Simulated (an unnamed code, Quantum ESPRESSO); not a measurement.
# Complex bands of BaO, rock salt type, lattice constant set to 5.525 Å, part 3 of 3

How good a tunnel barrier is BaO, rock salt type, lattice constant set to 5.525 Å?

Quantum ESPRESSO 7.5; plane-wave DFT, LDA, PseudoDojo norm-conserving pseudopotentials; cross-check by the unnamed code with PAW datasets.

So far. Step 2 (Ground state): The run needed 12 iterations to bring the estimated error under 1e-09 Ry.

## 4. Complex band structure

Level of this step: complex band structure by pwcond; plane-wave DFT, LDA, PseudoDojo norm-conserving pseudopotentials (Quantum ESPRESSO).

The input, cbs.w.in:

```
&inputcond
  outdir = './out'
  prefixl = 'scf'
  band_file = 'cbs.w'
  ikind = 0
  ewind = 4.0
  epsproj = 1e-05
  nz1 = 1
  energy0 = 7.44
  denergy = -0.24
/
4
  0.00000000 0.00000000 1.00000000
  0.50000000 0.00000000 1.00000000
  0.50000000 0.50000000 1.00000000
  0.25000000 0.00000000 1.00000000
40
```

Started as:

```sh
OMP_NUM_THREADS=1 mpirun -n 2 pwcond.x -in cbs.w.in > cbs.w.out
```

Numbers of over 12 decimals in the logs are rounded to 6 here.

Output:

```text
[banner, memory and clock lines left out]
Program PWCOND v.7.5 starts
[citation notice left out]

[...]
./out/scf.save/

     IMPORTANT: XC functional enforced from input :
     Exchange-correlation= PW
                           (   1   4   0   0   0   0   0)
     Any further DFT definition will be discarded
     Please, verify this is what you really want

     Check: negative core charge=   -0.000002
     Reading collected, re-writing distributed wavefunctions

===== INPUT FILE containing the left lead =====

     GEOMETRY:

     lattice parameter (alat)  =       7.3827  a.u.
     the volume                =     569.0671 (a.u.)^3
     the cross section         =      54.5045 (a.u.)^2
     l of the unit cell        =       1.4142 (alat)
     number of atoms/cell      =            4
     number of atomic types    =            2

     crystal axes: (cart. coord. in units of alat)
               a(1) = (  1.0000  0.0000  0.0000 )
               a(2) = (  0.0000  1.0000  0.0000 )
               a(3) = (  0.0000  0.0000  1.4142 )

   Cartesian axes

     site n.     atom                  positions (alat units)
          1        Ba     tau(  1)=(  0.0000  0.0000  1.4142  )
          2        O      tau(  2)=(  0.5000  0.5000  1.4142  )
          3        Ba     tau(  3)=(  0.5000  0.5000  0.7071  )
          4        O      tau(  4)=(  0.0000  0.0000  0.7071  )

     nr1s                      =           40
     nr2s                      =           40
     nr3s                      =           60
     nr1sx                     =           40
     nr2sx                     =           40
     nr3sx                     =           60
     nr1                       =           40
     nr2                       =           40
     nr3                       =           60
     nr1x                      =           40
     nr2x                      =           40
     nr3x                      =           60

 _______________________________
  Radii of nonlocal spheres:

     type       ibeta     ang. mom.          radius (alat units)
       Ba         1         0                    0.2858
       Ba         2         0                    0.2899
       Ba         3         1                    0.2574
       Ba         4         1                    0.2614
       Ba         5         2                    0.2926
       Ba         6         2                    0.2966
       O          1         0                    0.1815
       O          2         0                    0.1829
       O          3         1                    0.1951
       O          4         1                    0.1964
       O          5         2                    0.1842
----- General information -----

----- Complex band structure calculation -----

     nrx                       =           40
     nry                       =           40
     nz1                       =            1

     energy0               =         7.4E+00
     denergy               =        -2.4E-01
     nenergy               =         40
     ecut2d                =         7.2E+01
     ewind                 =         4.0E+00
     epsproj               =         1.0E-05

     number of k_|| points=    4
                       cryst. coord.
        k(    1) = (   0.0000000   0.0000000), wk =   0.2500000
        k(    2) = (   0.5000000   0.0000000), wk =   0.2500000
        k(    3) = (   0.5000000   0.5000000), wk =   0.2500000
        k(    4) = (   0.2500000   0.0000000), wk =   0.2500000
----- Information about left lead -----

     nocros                   =           31
     noins                    =           31
     norb                     =           93
     norbf                    =           93
     nrz                      =           60

      iorb      type   ibeta   ang. mom.   m       position (alat)
        1        1       1        0        1   taunew(   1)=(  0.0000  0.0000  0.0000)
        2        1       2        0        1   taunew(   2)=(  0.0000  0.0000  0.0000)
[...]
93        2       5        2        5   taunew(  93)=(  0.5000  0.5000  1.4142)
 ngper, shell number =          305          43
 ngper, n2d =          305         104
---  E-Ef =    7.4400000  k =    0.0000000   0.0000000
---  ie =          1  ik =          1
 Nchannels of the left tip =            4
 Right moving states:
   k1(2pi/a)   k2(2pi/a)   E-Ef (eV)
   0.1788282   0.0000000   7.4400000
   0.3677602   0.0000000   7.4400000
  -0.4319163   0.0000000   7.4400000
  -0.4319163   0.0000000   7.4400000
 Left moving states:
   k1(2pi/a)   k2(2pi/a)   E-Ef (eV)
  -0.1788282   0.0000000   7.4400000
  -0.3677602  -0.0000000   7.4400000
   0.4319163  -0.0000000   7.4400000
   0.4319163  -0.0000000   7.4400000

---  E-Ef =    7.2000000  k =    0.0000000   0.0000000
---  ie =          2  ik =          1
 Nchannels of the left tip =            4
 Right moving states:
   k1(2pi/a)   k2(2pi/a)   E-Ef (eV)
   0.1231767   0.0000000   7.2000000
   0.2508261   0.0000000   7.2000000
  -0.4624361   0.0000000   7.2000000
  -0.4624361   0.0000000   7.2000000
 Left moving states:
   k1(2pi/a)   k2(2pi/a)   E-Ef (eV)
  -0.1231767   0.0000000   7.2000000
  -0.2508261   0.0000000   7.2000000
   0.4624361  -0.0000000   7.2000000
   0.4624361  -0.0000000   7.2000000
[... further energies and points left out ...]
---  E-Ef =   -1.6800000  k =    0.2500000   0.0000000
---  ie =         39  ik =          4
 Nchannels of the left tip =            0
 Right moving states:
   k1(2pi/a)   k2(2pi/a)   E-Ef (eV)
 Left moving states:
   k1(2pi/a)   k2(2pi/a)   E-Ef (eV)

---  E-Ef =   -1.9200000  k =    0.2500000   0.0000000
---  ie =         40  ik =          4
 Nchannels of the left tip =            0
 Right moving states:
   k1(2pi/a)   k2(2pi/a)   E-Ef (eV)
 Left moving states:
   k1(2pi/a)   k2(2pi/a)   E-Ef (eV)

[...]
```

The run finished, but its numbers are not taken as the system's. The fault: channel counts that the second code doesn't bear out, a failure of the reduced basis or of the integration along z.

## 5. Cross-check with the unnamed code

As a check, the same structure is run in the unnamed code.

Level of this step: plane-wave DFT, LDA, unnamed-code PAW (unnamed code).

The input, input.yaml:

```yaml
crystal:
  lattice:
    - [3.9067649661, 0.0, 0.0]
    - [0.0, 3.9067649661, 0.0]
    - [0.0, 0.0, 5.525]
  atoms:
    - { symbol: Ba, position: [0.0, 0.0, 0.0] }
    - { symbol: O, position: [0.5, 0.5, 0.0] }
    - { symbol: Ba, position: [0.5, 0.5, 0.5] }
    - { symbol: O, position: [0.0, 0.0, 0.5] }
kpoints:
  mp_grid: { grid: [6, 6, 6] }
hamiltonian:
  xc: lda
scf:
  occupations: { method: fixed }
  convergence: { dr2_threshold: 1.0e-09 }
output:
  transmission:
    leads: [[0, 0]]
    kpoints: [[0, 0], [0.5, 0], [0.5, 0.5], [0.25, 0]]
    e_range: [-1.92, 7.44]
    de: 0.24
```

Started as:

```sh
dft run input.yaml --threads 2 --pin off --max-ram 4096MiB --backend cpu --events-out ev --progress --plain --runs-dir out
```

Output:

```text
Engine: dft, x86_64-unknown-linux-gnu
Pseudopotentials: kind: paw
Pseudopotential: Ba, paw, valence charge 10, recommended cutoff 420 eV (normal), Ba.paw
Pseudopotential: O, paw, valence charge 6, recommended cutoff 420 eV (normal), O.paw
Functional definition: SPW92
  exchange = slater_x
  correlation = pw_c
Crystal: 4 atoms, lattice volume = 84.327 Å³
Basis set: ecut = 420 eV, 1675 PW (Γ)
Bands: 20, of which v1, the nominal top of the filled ones, is band 16 counted from 1 (15 counted from 0)
Symmetry: 32 space group operations
Space group: Fm-3m (ITA 225), of the structure as read, at distance tolerance 4.4e-5 Å
k-points: 40 of 216
Non-local potential: Ba, projectors of the file, l = 0: 3, l = 1: 2, l = 2: 2, l = 3: 2
Non-local potential: O, projectors of the file, l = 0: 2, l = 1: 2, l = 2: 1
PAW form: soft (Blöchl's): semilocal exchange-correlation on the pseudo side does not see the compensation charge
PAW frozen core: Ba, regenerated for the run's functional, and the local potential with it (the file was generated under x = pbe(κ = 0.804, μ = 0.219515), c = pbe(β = 0.066725))
PAW frozen core: O, regenerated for the run's functional, and the local potential with it (the file was generated under x = pbe(κ = 0.804, μ = 0.219515), c = pbe(β = 0.066725))
PAW one-centre angular grid: Ba, 194 points (default); XC on 64 Gauss nodes
PAW one-centre angular grid: O, 110 points (default); XC on 64 Gauss nodes
Initial density: superposition of atomic densities (neutral atoms: chi_scale 0, normalization atom), corrected by the library's trained network
Initial wavefunctions: pseudopotential atomic-orbital guess
Functional: x = slater, c = lda
SCF iter   1: F=—  HF=-12675.195940 eV  |F-HF|=—  |Δ(HF+E_count)|=         —  Δρ=1.51e-2  dr2=2.11e-1  ethr=1.77e-3  ⟨swp⟩=4.8  Hψ=3718  notcnv=0  defer=73
preconditioner: auto → Resta (q_TF=auto, 2.321 Å⁻¹)  ε∞=4.3  [insulator: Δε(μ)=1.624 eV  Ē_g=11.759 eV  n_scr=20 (ndim 8)  ℏωp=21.4 eV  f_vac=0.000  ε∞_Penn≈4.3]
SCF iter   2: F=—  HF=-12675.161529 eV  |F-HF|=—  |Δ(HF+E_count)|=   3.44e-2  Δρ=8.79e-3  dr2=4.15e-2  ethr=6.59e-4  ⟨swp⟩=2.4  Hψ=1597  notcnv=0  defer=78
SCF iter   3: F=—  HF=-12675.152467 eV  |F-HF|=—  |Δ(HF+E_count)|=   9.06e-3  Δρ=1.89e-3  dr2=1.93e-3  ethr=1.30e-4  ⟨swp⟩=2.0  Hψ=1267  notcnv=0  defer=73
SCF iter   4: F=—  HF=-12675.151957 eV  |F-HF|=—  |Δ(HF+E_count)|=   5.10e-4  Δρ=2.31e-4  dr2=3.86e-5  ethr=6.02e-6  ⟨swp⟩=2.6  Hψ=1240  notcnv=0  defer=78
SCF iter   5: F=—  HF=-12675.151958 eV  |F-HF|=—  |Δ(HF+E_count)|=   1.13e-6  Δρ=5.09e-5  dr2=1.65e-6  ethr=1.21e-7  ⟨swp⟩=2.2  Hψ=1413  notcnv=0  defer=14
SCF iter   6: F=—  HF=-12675.151955 eV  |F-HF|=—  |Δ(HF+E_count)|=   2.51e-6  Δρ=4.45e-6  dr2=1.14e-8  ethr=5.16e-9  ⟨swp⟩=2.8  Hψ=1371  notcnv=0  defer=4
SCF iter   7: F=-12675.151955 eV  HF=-12675.151955 eV  |F-HF|=2.07e-10  |Δ(HF+E_count)|=   1.37e-8  Δρ=4.63e-7  dr2=1.20e-10  ethr=3.13e-12  ⟨swp⟩=5.2  Hψ=3181  notcnv=0
SCF 1 converged in 7 iterations: F = -12675.151955 eV  dr2 = 1.20e-10
  greatest PAW one-centre occupation: 0.956 electrons in one spin orbital (limit 2), on the Ba atom at site 2 (counted from 0), in its partial waves of l = 0
transmission: 10 of 40 steps passed
transmission: 20 of 40 steps passed
transmission: 30 of 40 steps passed
transmission: 40 of 40 steps passed
SCF converged after 7 iterations
Free energy (F): -12675.151955 eV
Harris-Foulkes:  -12675.151955 eV  (|F-HF|=2.07e-10)
Internal energy: -12675.151955 eV  (E = F + TS)
E sigma→0 (E₀):  -12675.151955 eV
Fermi energy:    8.294785 eV
--- Per-component energies (eV) ---
  E_band       = -36.436267
  E_kinetic    = 686.797131
  E_local      = -1121.018238  (includes V_loc(G=0)·N_el)
  E_nonlocal   = 219.973306
  E_hartree    = 394.820133
  E_xc         = -482.010332
  E_vxc        = -462.333562  (∫ρ·V_xc dr)
  E_paw        = -10408.543745  (= ΣΔE_a)
  E_vpaw       = -149.500050  (= ΣTr[D̂ρ^β])
  E_aug_tail   = 0.004832  (compensation charges beyond the density's cutoff)
  E_ewald      = -1965.933917
  E_core_change = 0.758874  (= ΣΔE_core)
  E_smearing   = -0.000000  (= −TS)
  E_closure    = -0.000000  (closes the sum)
  Σ components = -12675.151955   (vs F -12675.151955, Δ=0.00e0)
--- Band table (eV; the first three rows and the last of 40) ---
  k-point 0: bands = [... 12 lower, 7.8072, 8.0545, 8.0545, 8.2948, 10.1718, 11.6851, 12.9747, 12.9747]
  k-point 1: bands = [... 12 lower, 7.8006, 7.9875, 8.0201, 8.0201, 10.2831, 12.0516, 12.5776, 13.2487]
  k-point 2: bands = [... 12 lower, 7.8044, 7.8044, 7.9370, 7.9370, 10.6125, 11.8384, 12.7274, 14.0037]
  k-point 39: bands = [... 12 lower, 8.0670, 8.0670, 8.0670, 8.0670, 12.7171, 12.7171, 12.7171, 12.7171]
--- Transmission ---
  basis      : 137 plane waves across, 10 finite elements along
  points     : 4, as listed
  energies   : 40 from -1.920000 to 7.440000 eV about the Fermi level, 0.240000 eV apart; the leads are filled to 0.938522 eV, and channels, transmission and decay are at 0.960000 eV
  crystal 0  : Ba2O2, at the sites [0, 0], period 5.5250 Å: whole cells are its period
    offset         : up to 0.0000 Å between an atom of the period and one for which it stands
    channels       : 0.000000e0 a spin
    conductance    : none, the energies end too early or step too widely for 300 K: set another output.transmission.e_range or a lower de, or, where they end at an eighth of basis.ecutwfc, a higher one
    slowest decay  : 0.2463 /Å at (0.0000, 0.0000)
```

The job ended after 19 s (2 threads; peak memory 0.48 GiB).

Numbers from this step:

- free energy: -12675.1520 eV
- gap by band count: 1.877 eV
- symmetry operations: 32
- slowest decay at the grid energy nearest mid-gap: 0.2463 Å⁻¹
- peak of the smallest κ at the zone centre: 0.2537 Å⁻¹
- peak of the smallest κ at (1/2, 0): 0.3606 Å⁻¹
- peak of the smallest κ at (1/2, 1/2): 0.2790 Å⁻¹
- peak of the smallest κ at (1/4, 0): 0.2924 Å⁻¹
- valence top, on the run's zero: 8.295 eV

K across = (0, 0) in the cell's reciprocal vectors; values within 0.0025 1/Å of each other count once, columns are sorted by size at each energy, a dash where no further value was kept. The Im kz of the slowest decaying states by energy, zero at the highest filled level of the SCF mesh:

| energy (eV) | decay 1 (Å⁻¹) | decay 2 (Å⁻¹) | decay 3 (Å⁻¹) |
| --- | --- | --- | --- |
| -0.96 | 0.577 | 0.932 | 1.37 |
| 0.00 | 0.0145 | 0.176 | 0.430 |
| 0.96 | 0.246 | 0.282 | 0.538 |
| 1.92 | 0.248 | 0.355 | 0.518 |
| 2.88 | 0.181 | 0.386 | 0.443 |
| 4.08 | 0.270 | 0.383 | 0.590 |
| 5.04 | 0.150 | 0.340 | 0.433 |
| 6.00 | 0.120 | 0.213 | 0.300 |
| 6.96 | 0.0719 | 0.149 | 0.158 |

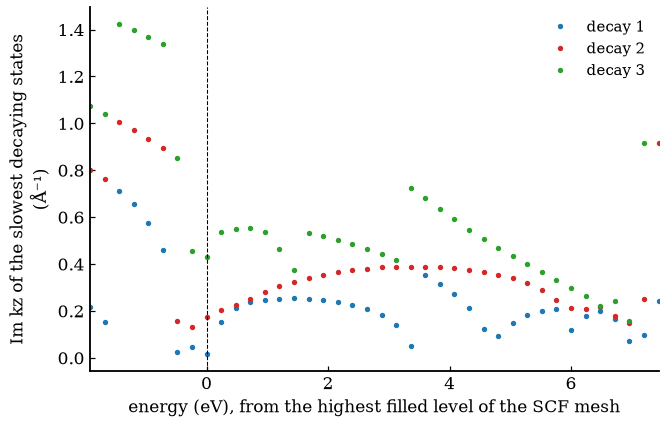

Im kz of the slowest decaying states, plotted against energy.

K across = (0, 0) in the cell's reciprocal vectors. Table of Re kz of states that move upwards by energy, zero at the highest filled level of the SCF mesh:

| energy (eV) | channel 1 (Å⁻¹) | channel 2 (Å⁻¹) | channel 3 (Å⁻¹) | channel 4 (Å⁻¹) | channel 5 (Å⁻¹) |
| --- | --- | --- | --- | --- | --- |
| -0.96 | -0.382 | -0.224 | - | - | - |
| 0.00 | - | - | - | - | - |
| 0.96 | - | - | - | - | - |
| 1.92 | 0.118 | - | - | - | - |
| 2.88 | -0.559 | - | - | - | - |
| 4.08 | -0.244 | 0.282 | - | - | - |
| 5.04 | 0.218 | 0.218 | 0.548 | - | - |
| 6.00 | -0.227 | 0.435 | 0.435 | - | - |
| 6.96 | -0.541 | -0.541 | - | - | - |

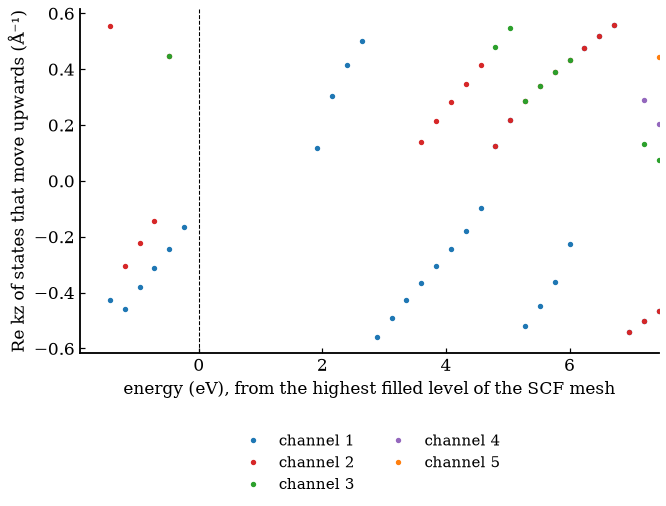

Re kz of states that move upwards against energy.

K across = (1/2, 0) in the cell's reciprocal vectors; values within 0.0025 1/Å of each other count once, columns are sorted by size at each energy, a dash where no further value was kept. Im kz of the slowest decaying states against energy, zero at the highest filled level of the SCF mesh:

| energy (eV) | decay 1 (Å⁻¹) | decay 2 (Å⁻¹) | decay 3 (Å⁻¹) |
| --- | --- | --- | --- |
| -1.92 | 0.323 | 0.502 | - |
| -1.20 | 0.383 | 0.429 | - |
| -0.48 | 0.534 | 0.580 | - |
| 0.00 | 0.187 | 0.560 | 0.626 |
| 0.24 | 0.224 | 0.566 | 0.639 |
| 0.96 | 0.290 | 0.567 | 0.659 |
| 1.68 | 0.324 | 0.546 | 0.657 |
| 2.40 | 0.342 | 0.506 | 0.641 |
| 3.12 | 0.350 | 0.438 | 0.611 |
| 3.84 | 0.337 | 0.567 | 1.03 |
| 4.56 | 0.266 | 0.506 | 0.862 |
| 5.28 | 0.195 | 0.418 | 0.434 |
| 6.00 | 0.271 | 0.327 | 0.673 |
| 6.72 | 0.204 | 0.711 | - |
| 7.44 | 0.154 | 0.676 | 1.41 |

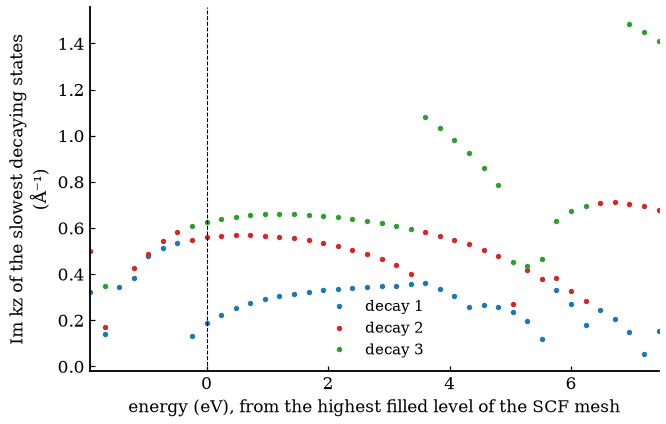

Im kz of the slowest decaying states, plotted against energy.

K across = (1/2, 1/2) in the cell's reciprocal vectors; values within 0.0025 1/Å of each other count once, columns are sorted by size at each energy, a dash where no further value was kept. Table of Im kz of the slowest decaying states by energy, zero at the highest filled level of the SCF mesh:

| energy (eV) | decay 1 (Å⁻¹) | decay 2 (Å⁻¹) | decay 3 (Å⁻¹) |
| --- | --- | --- | --- |
| -1.92 | 0.233 | 0.770 | - |
| -1.44 | 0.0512 | 0.686 | - |
| -0.72 | 0.488 | - | - |
| -0.24 | 0.0157 | 0.0439 | - |
| 0.00 | 0.0393 | 0.149 | 0.288 |
| 0.24 | 0.201 | 0.316 | 0.429 |
| 0.72 | 0.265 | 0.302 | 0.647 |
| 1.44 | 0.203 | 0.316 | 0.802 |
| 1.92 | 0.335 | 0.867 | - |
| 2.40 | 0.346 | 0.915 | - |
| 3.12 | 0.350 | 0.972 | - |
| 3.60 | 0.344 | 1.00 | 1.45 |
| 4.08 | 0.331 | 1.03 | 1.39 |
| 4.80 | 0.294 | 1.10 | 1.26 |
| 5.28 | 0.249 | 1.16 | 1.29 |
| 5.76 | 0.164 | 1.13 | 1.21 |
| 6.24 | 1.10 | 1.12 | - |
| 6.96 | 0.0679 | 0.957 | - |
| 7.44 | 0.305 | 0.827 | 0.997 |

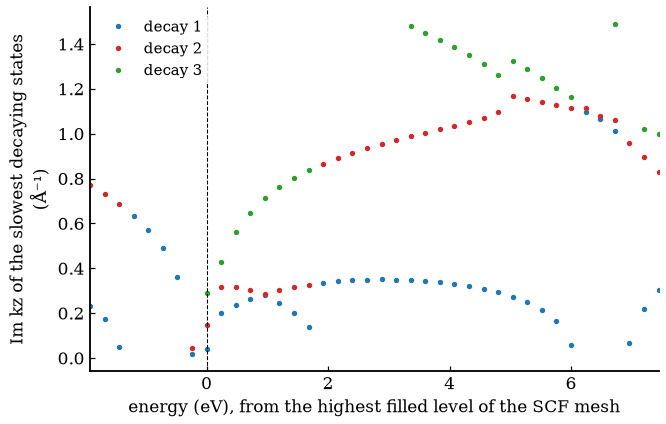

Im kz of the slowest decaying states against energy.

K across = (1/4, 0) in the cell's reciprocal vectors; values within 0.0025 1/Å of each other count once, columns are sorted by size at each energy, a dash where no further value was kept. Table of Im kz of the slowest decaying states by energy, zero at the highest filled level of the SCF mesh:

| energy (eV) | decay 1 (Å⁻¹) | decay 2 (Å⁻¹) | decay 3 (Å⁻¹) |
| --- | --- | --- | --- |
| -1.92 | 0.168 | 0.581 | 0.671 |
| -1.44 | 0.367 | 0.519 | 1.24 |
| -0.72 | 0.251 | 0.384 | 0.467 |
| -0.24 | 0.148 | 0.522 | 0.532 |
| 0.00 | 0.123 | 0.192 | 0.534 |
| 0.24 | 0.189 | 0.221 | 0.540 |
| 0.72 | 0.259 | 0.264 | 0.540 |
| 1.44 | 0.286 | 0.327 | 0.517 |
| 1.92 | 0.292 | 0.353 | 0.490 |
| 2.40 | 0.291 | 0.370 | 0.453 |
| 3.12 | 0.249 | 0.276 | 0.369 |
| 3.60 | 0.267 | 0.392 | 0.425 |
| 4.08 | 0.127 | 0.148 | 0.361 |
| 4.80 | 0.211 | 0.375 | 0.614 |
| 5.28 | 0.201 | 0.357 | 0.576 |
| 5.76 | 0.329 | 0.523 | 0.591 |
| 6.24 | 0.259 | 0.284 | 0.408 |
| 6.96 | 0.122 | 0.306 | 0.485 |
| 7.44 | 0.244 | 0.534 | 0.613 |

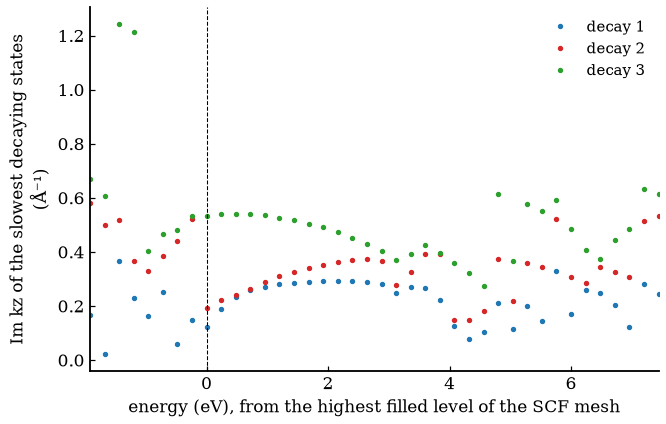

Im kz of the slowest decaying states, plotted against energy.

## 6. By hand

T falls as exp(−2κd). With κ = 0.237 1/Å, 10 Å of barrier pass exp(−2 × 0.237 × 10) = 0.0087 of that channel, interfaces aside.

## 7. Summary of results

```
gap on the SCF mesh                                                  : 1.85 eV
smallest κ at mid-gap among the four k points, at the zone centre    : 0.237 Å⁻¹
peak of the smallest κ in the stop band at the zone centre           : 0.247 Å⁻¹
peak of the smallest κ in the stop band at (1/2, 0)                  : 0.351 Å⁻¹
peak of the smallest κ in the stop band at (1/2, 1/2)                : 0.267 Å⁻¹
peak of the smallest κ in the stop band at (1/4, 0)                  : 0.287 Å⁻¹
energy of the peak at the zone centre, over the highest filled level : 1.44 eV
peak at the zone centre by unnamed                                   : 0.254 Å⁻¹
```

What this shows: With a gap of 1.85 eV on the mesh, the smallest κ at mid-gap among the four k points, at the zone centre is 0.237 Å⁻¹ (LDA, PseudoDojo norm-conserving). For a barrier with the Fermi level at mid-gap the slowest state found, at the zone centre, loses a factor of ten in probability every 4.8 Å or so. Stop bands away from the zone centre are mostly wider than the gap, so their peaks can lie above the conduction bottom. At the zone centre pwcond's peak is 0.247 and the unnamed code's 0.254 1/Å, 3 % apart. The cell is the a/√2 one, turned by 45°, with two primitive cells, so X along [001] folds onto kz = 0. A semilocal gap is too small, often by a third to a half and by more in narrow-gap crystals, so real barriers decay faster. Spin-orbit coupling is left out; depending on the atoms that carry the levels of interest, it can split and shift them by tens to hundreds of meV.

[Logs are printed without paths, hosts, clocks, repeated set-up lines and the standing remarks that a program may print on its own settings, such as how far it seeks lower states.]

[Hosts, paths, dates, database ids (printed as entryN), source tags and the programs' standing remarks are cut or masked in the printed files.]

[Maps of the electrostatic potential energy from the unnamed code leave out the sawtooth potential of an applied field or a dipole correction, so their vacuum need not be flat; planar profiles and work functions include it.]
